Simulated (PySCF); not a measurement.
## Geometry relaxation of Si3H6Cl

System: Si3H6Cl, multiplicity 2, SMILES [SiH3][Si]([SiH3])Cl.
Method: PBE0-D3(BJ)/def2-SVP geometry optimisation, gas phase (PySCF 2.14.0).

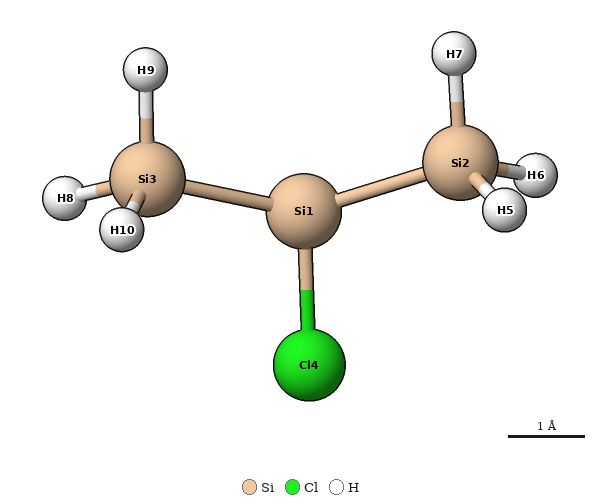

**Figure 1.** The structure as given in the input (ball-and-stick view, seen at a tilt; atoms are numbered from 1 in the order of the input). Bond lengths as drawn: Cl–Si 2.06 Å, H–Si 1.44 to 1.49 Å and Si–Si 2.28 to 2.33 Å.

The input:
```
{"job": {"xc": "PBE0", "basis": "def2-SVP", "d3": "d3bj", "grid": 2, "kind": "geom", "shake": 0.01}, "charge": 0, "multiplicity": 2}
Si    -0.616986    -0.071604    -0.537831
Si     1.242460    -1.272136    -1.103612
Si    -0.888669     1.506393     1.150028
Cl    -2.157830    -1.421258    -0.305021
H      1.695809    -2.351735    -0.218361
H      1.097575    -1.881125    -2.427026
H      2.364585    -0.309664    -1.170812
H     -2.077419     2.305011     0.983672
H      0.272793     2.426825     1.065833
H     -0.890765     1.043710     2.564604
```

The first line tells a small driver script what to run in PySCF; the rest is the geometry in Å.

Machine: 1 CPU thread, shared host.

Launched with:
```bash
OMP_NUM_THREADS=1 python <driver script> task.json out
```

The program's output:
```
step   0  E = -1331.34447224  max force = 0.021215
step   1  E = -1331.35080175  max force = 0.005331
step   2  E = -1331.35121745  max force = 0.002450
step   3  E = -1331.35140867  max force = 0.000988
step   4  E = -1331.35150182  max force = 0.001364
step   5  E = -1331.35156044  max force = 0.001079
step   6  E = -1331.35157877  max force = 0.000406
step   7  E = -1331.35159080  max force = 0.000302
optimisation converged
```

Trajectory as extended XYZ (Å, eV, eV/Å), 8 frames, from step=0 to step=7:
```
10
Properties=species:S:1:pos:R:3:forces:R:3 step=0 energy=-36227.72836
Si   -0.6170   -0.0716   -0.5378   -0.3732   0.3422   0.1115
Si    1.2425   -1.2721   -1.1036    0.6905   0.2143   0.0454
Si   -0.8887    1.5064    1.1500    1.0909  -0.1264   0.3577
Cl   -2.1578   -1.4213   -0.3050   -0.5199  -0.4212  -0.0126
H     1.6958   -2.3517   -0.2184   -0.0803  -0.3682   0.5268
H     1.0976   -1.8811   -2.4270   -0.2682  -0.1435  -0.5619
H     2.3646   -0.3097   -1.1708    0.2281   0.2829  -0.0595
H    -2.0774    2.3050    0.9837   -0.9453   0.4182  -0.3414
H     0.2728    2.4268    1.0658    0.2197   0.1770  -0.1294
H    -0.8908    1.0437    2.5646   -0.0423  -0.3752   0.0635
10
Properties=species:S:1:pos:R:3:forces:R:3 step=1 energy=-36227.90059
Si   -0.6957   -0.0812   -0.5721   -0.2741   0.0192   0.0006
Si    1.2538   -1.2221   -1.0743    0.2677  -0.0187  -0.0265
Si   -0.8271    1.4949    1.1376    0.2730   0.0243   0.1213
Cl   -2.2516   -1.4619   -0.3423    0.0404   0.0279  -0.0054
H     1.6272   -2.2687   -0.0799   -0.0525  -0.0589   0.0911
H     1.0901   -1.8610   -2.4082   -0.0322  -0.0640  -0.0879
H     2.3659   -0.2282   -1.1498    0.0126   0.0633  -0.0079
H    -2.0722    2.2797    0.9701   -0.2166   0.0794  -0.0174
H     0.3417    2.4175    1.0096    0.0308   0.0124  -0.0610
H    -0.7903    0.9055    2.5108   -0.0491  -0.0848  -0.0069
10
Properties=species:S:1:pos:R:3:forces:R:3 step=2 energy=-36227.91191
Si   -0.7064   -0.0711   -0.5859   -0.1207   0.0044  -0.0403
Si    1.2602   -1.2169   -1.0753    0.1260  -0.0228  -0.0166
Si   -0.8195    1.4974    1.1368    0.0782   0.0536   0.0587
Cl   -2.2548   -1.4556   -0.3444    0.0209   0.0086   0.0023
H     1.6086   -2.2528   -0.0534   -0.0348   0.0093   0.0151
H     1.0982   -1.8800   -2.4044   -0.0008  -0.0087   0.0127
H     2.3704   -0.2167   -1.1545   -0.0176   0.0005  -0.0048
H    -2.0851    2.2757    0.9891   -0.0149  -0.0085   0.0113
H     0.3491    2.4221    0.9977   -0.0176  -0.0083  -0.0201
H    -0.7792    0.8724    2.4958   -0.0186  -0.0281  -0.0183
10
Properties=species:S:1:pos:R:3:forces:R:3 step=3 energy=-36227.91711
Si   -0.7230   -0.0567   -0.6143    0.0040   0.0078  -0.0508
Si    1.2619   -1.2061   -1.0735   -0.0209  -0.0015   0.0096
Si   -0.8099    1.4947    1.1310   -0.0383   0.0045  -0.0014
Cl   -2.2572   -1.4505   -0.3517   -0.0038  -0.0111   0.0056
H     1.5791   -2.2174   -0.0162   -0.0017   0.0221  -0.0071
H     1.1138   -1.9033   -2.3876    0.0143   0.0064   0.0261
H     2.3684   -0.2029   -1.1582   -0.0037  -0.0147  -0.0031
H    -2.0883    2.2648    1.0199    0.0502  -0.0194   0.0153
H     0.3531    2.4234    0.9825   -0.0125   0.0015   0.0089
H    -0.7562    0.8285    2.4696    0.0123   0.0043  -0.0031
10
Properties=species:S:1:pos:R:3:forces:R:3 step=4 energy=-36227.91964
Si   -0.7392   -0.0434   -0.6461    0.0504   0.0100  -0.0306
Si    1.2578   -1.1941   -1.0694   -0.0701   0.0108   0.0157
Si   -0.8036    1.4871    1.1225   -0.0618  -0.0213  -0.0231
Cl   -2.2595   -1.4480   -0.3633   -0.0165  -0.0161   0.0011
H     1.5531   -2.1781    0.0191    0.0142   0.0164  -0.0071
H     1.1307   -1.9239   -2.3672    0.0141   0.0058   0.0164
H     2.3630   -0.1908   -1.1596    0.0060  -0.0129  -0.0019
H    -2.0861    2.2540    1.0511    0.0437  -0.0105   0.0096
H     0.3535    2.4216    0.9703   -0.0034   0.0055   0.0167
H    -0.7280    0.7899    2.4440    0.0233   0.0123   0.0032
10
Properties=species:S:1:pos:R:3:forces:R:3 step=5 energy=-36227.92124
Si   -0.7551   -0.0300   -0.6802    0.0493   0.0053   0.0026
Si    1.2503   -1.1807   -1.0631   -0.0555   0.0116   0.0090
Si   -0.7998    1.4759    1.1124   -0.0388  -0.0209  -0.0217
Cl   -2.2636   -1.4453   -0.3824   -0.0172  -0.0085  -0.0078
H     1.5306   -2.1338    0.0558    0.0158   0.0060  -0.0006
H     1.1485   -1.9443   -2.3425    0.0055  -0.0001   0.0029
H     2.3559   -0.1791   -1.1606    0.0074  -0.0042  -0.0015
H    -2.0827    2.2412    1.0846    0.0122  -0.0011   0.0029
H     0.3507    2.4183    0.9599    0.0024   0.0043   0.0106
H    -0.6933    0.7523    2.4176    0.0189   0.0075   0.0037
10
Properties=species:S:1:pos:R:3:forces:R:3 step=6 energy=-36227.92174
Si   -0.7587   -0.0260   -0.6908    0.0209   0.0023   0.0114
Si    1.2472   -1.1760   -1.0597   -0.0173   0.0026   0.0036
Si   -0.8005    1.4705    1.1094   -0.0095  -0.0091  -0.0068
Cl   -2.2679   -1.4428   -0.3976   -0.0069   0.0020  -0.0103
H     1.5284   -2.1169    0.0691    0.0089   0.0009   0.0024
H     1.1543   -1.9519   -2.3320   -0.0015  -0.0031  -0.0015
H     2.3535   -0.1755   -1.1623    0.0022   0.0018  -0.0021
H    -2.0834    2.2344    1.0976   -0.0058  -0.0003   0.0006
H     0.3464    2.4178    0.9580    0.0011   0.0015   0.0008
H    -0.6777    0.7409    2.4099    0.0080   0.0014   0.0018
10
Properties=species:S:1:pos:R:3:forces:R:3 step=7 energy=-36227.92207
Si   -0.7578   -0.0236   -0.6950   -0.0058   0.0013   0.0092
Si    1.2468   -1.1738   -1.0568    0.0155  -0.0075   0.0001
Si   -0.8028    1.4665    1.1094    0.0116   0.0017   0.0081
Cl   -2.2727   -1.4381   -0.4158    0.0032   0.0092  -0.0088
H     1.5337   -2.1064    0.0775    0.0016  -0.0012   0.0027
H     1.1561   -1.9578   -2.3242   -0.0059  -0.0037  -0.0018
H     2.3530   -0.1735   -1.1661   -0.0029   0.0051  -0.0028
H    -2.0879    2.2261    1.1064   -0.0134  -0.0023  -0.0003
H     0.3398    2.4195    0.9585   -0.0017  -0.0003  -0.0067
H    -0.6666    0.7353    2.4077   -0.0022  -0.0024   0.0002
```

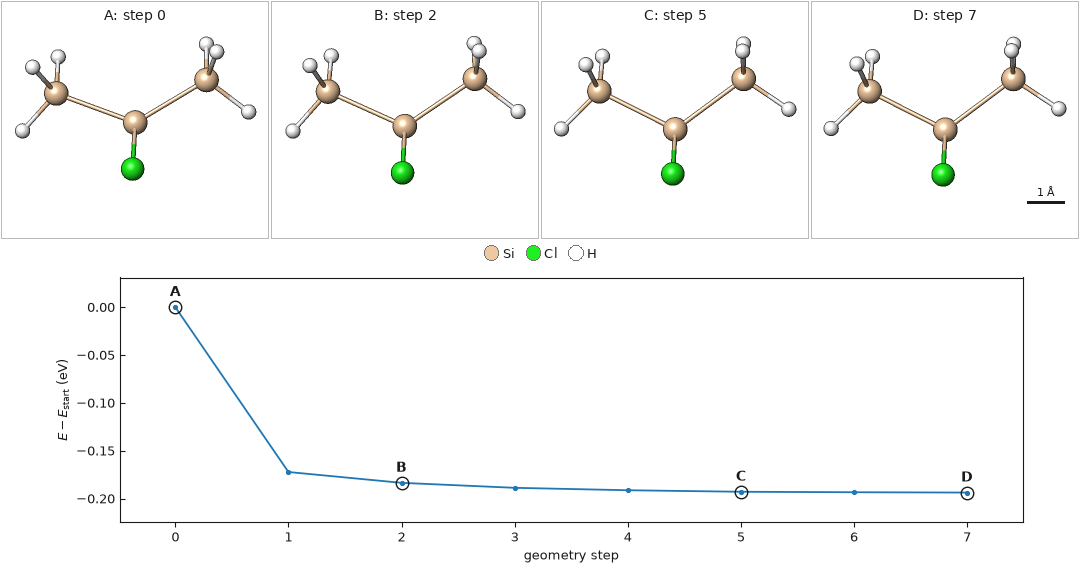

**Figure 2.** Frames of the relaxation (ball-and-stick view, seen at a tilt) above the curves, on which the letters mark them (steps are counted from 0).

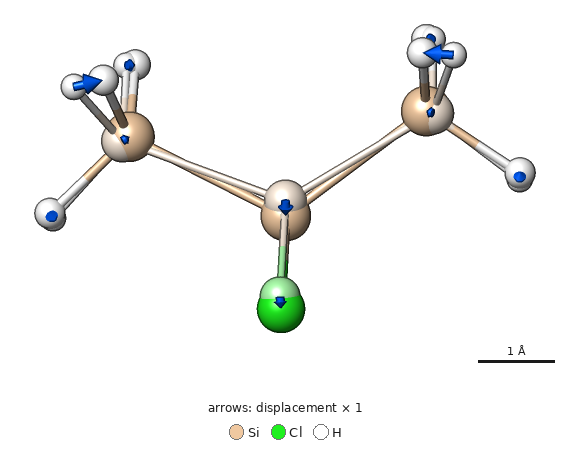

**Figure 3.** Start (faint) and end (solid) with the displacements as blue arrows, at true length (ball-and-stick view, seen at a tilt). The two geometries are laid on each other by the best rigid fit. The largest moves after the best rigid fit, 0.42 Å, are those of H5 and H10. Largest moves by element: H 0.42 Å, Si 0.22 Å, Cl 0.16 Å. Distances before and after: Si1–Si2 2.285 → 2.339 Å, Si3–H8 1.442 → 1.493 Å, Si1–Cl4 2.062 → 2.091 Å, Si2–H6 1.464 → 1.493 Å. Among the angles that change: Si2–Si1–Si3 129.1° → 116.7°, Si1–Si3–H10 118.6° → 110.9°, H9–Si3–H10 104.3° → 109.2°. The energy falls by 0.194 eV in 7 geometry steps. The largest force component goes from 1.1 to 0.015 eV/Å. (Atoms are counted from 1 in the order of the input.)

Key numbers:

```tsv
quantity	value
outcome	converged
total energy	−1331.351591 hartree
⟨S²⟩	0.754
dipole moment	1.30 D
point group	Cs
wall time	31 s
peak memory	0.53 GiB
```

Hardware: one thread of AMD EPYC 9R45. The machine was shared with other jobs.
